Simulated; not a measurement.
Single-point calculation, with input and output: SnCl2F2

System: SnCl2F2.
Method: PBE/def2-SVP, RKS, core potentials def2-SVP.

The geometry was optimised with B3LYP/def2-SVP.

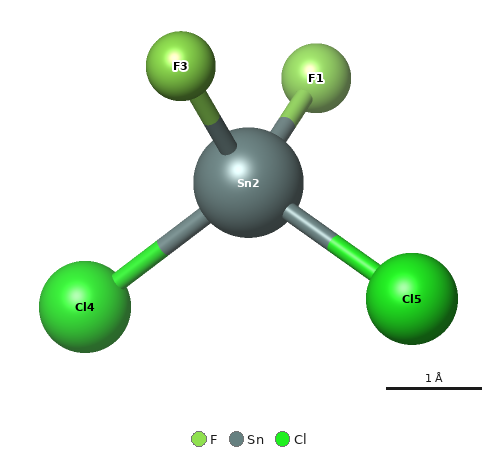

**Figure 1.** The structure as given in the input (ball-and-stick view, seen at a tilt; atoms are numbered from 1 in the order of the input). Sticks mark near contacts. Bond lengths as drawn: Cl–Sn 2.32 Å and F–Sn 1.92 Å.

Input file
```yaml
crystal:
  periodic: [false, false, false]
  atoms:
    - {symbol: F, position_ang: [-0.136925, -0.326021, 1.908512]}
    - {symbol: Sn, position_ang: [0.033658, -0.038681, 0.015606]}
    - {symbol: F, position_ang: [1.538832, -1.101956, -0.530889]}
    - {symbol: Cl, position_ang: [-1.877891, -0.808716, -1.052601]}
    - {symbol: Cl, position_ang: [0.492226, 2.201774, -0.382027]}
basis:
  gaussian:
    orbitals: def2-SVP
hamiltonian:
  xc: pbe
```

Launch command:
```bash
dft run in.yaml --threads 1 --pin off --max-ram 3480MiB --events-out events.jsonl --progress --plain --runs-dir runs
```

The program's output
```
Functional definition: PBE
  name "PBE"
  parameter kappa = 0.804
  parameter beta = 0.06672455060314922
  exchange = pbe_x(kappa = kappa, mu = beta*pi^2/3)
  correlation = pbe_c(beta = beta)
977 factors; their error is unknown
mean field evaluation 1: about -36281.6586 eV, gradient 5.2e1 eV
mean field evaluation 2: about -36236.9642 eV, gradient 1.7e2 eV
mean field evaluation 4: about -36286.1066 eV, gradient 1.1e1 eV
mean field evaluation 8: about -36286.3921 eV, gradient 6.0e-2 eV
mean field -36286.39214785 eV, -1333.5003156334 hartree, gradient 3.5e-5 eV, S^2 0.000000; 0 other end points of the search recorded, 0 dependent functions left out
reference -36286.39218545 eV, -1333.5003170153 hartree; 37, 37 occupied and 53, 53 virtual orbitals, 977 factors
Total energy: -36286.39218545 eV, -1333.5003170153 hartree
```

Summary

```json
{"quantity": "outcome", "value": "converged"}
{"quantity": "total energy", "value": "−1333.500317 hartree"}
{"quantity": "basis functions", "value": "90"}
{"quantity": "SCF solution under orbital rotations", "value": "stable"}
{"quantity": "hardware", "value": "1 thread of Intel Xeon @ 2.50GHz (Skylake/Cascade Lake), 128 GiB of memory available, shared host"}
{"quantity": "wall time", "value": "1.8 s"}
{"quantity": "peak memory", "value": "0.14 GiB"}
```
